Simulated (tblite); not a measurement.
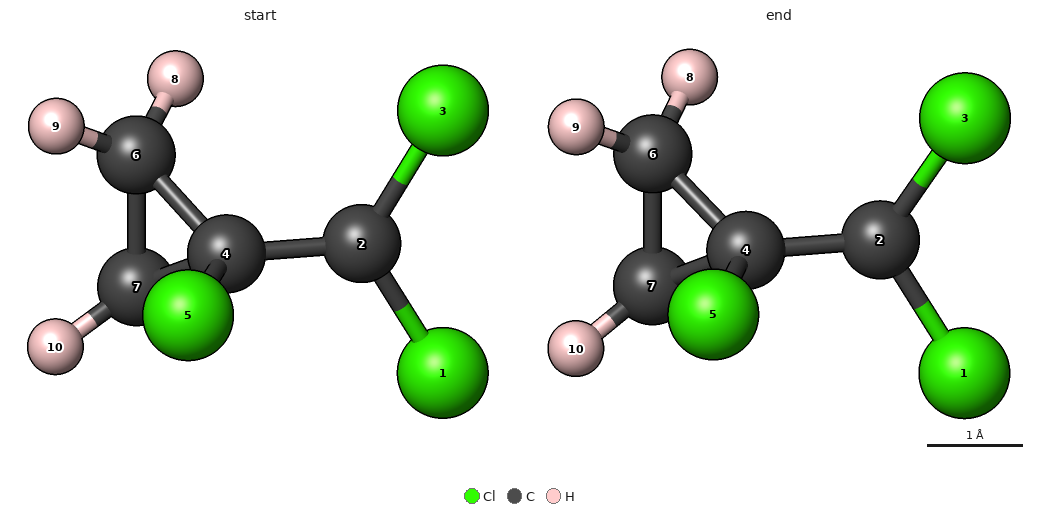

The structure of C$_{4}$H$_{4}$Cl$_{3}$ (multiplicity 2) before (left) and after (right) a relaxation, at one scale.

Style: ball-and-stick. Shown at a tilt.

These are results of tblite, GFN2-xTB geometry optimisation, gas phase, not measurements. 

What changed between the two?

A Cl atom moves most after the best rigid fit: 0.12 Å. By element the largest moves are Cl 0.12 Å, C 0.09 Å, H 0.05 Å. Among the contacts that change: C–Cl 1.786 → 1.814 Å, C–Cl 1.725 → 1.707 Å, C–C 1.515 → 1.498 Å, C–H 1.092 → 1.079 Å. Bond angles that change, for instance: Cl–C–Cl 120.4° → 116.3°, C–C–C 119.5° → 121.6°. Over 26 geometry steps the energy falls by 0.062 eV. Cost: 0.22 s on 1 thread of Intel(R) Xeon(R) Platinum 8375C CPU @ 2.90GHz, with other jobs on the host.
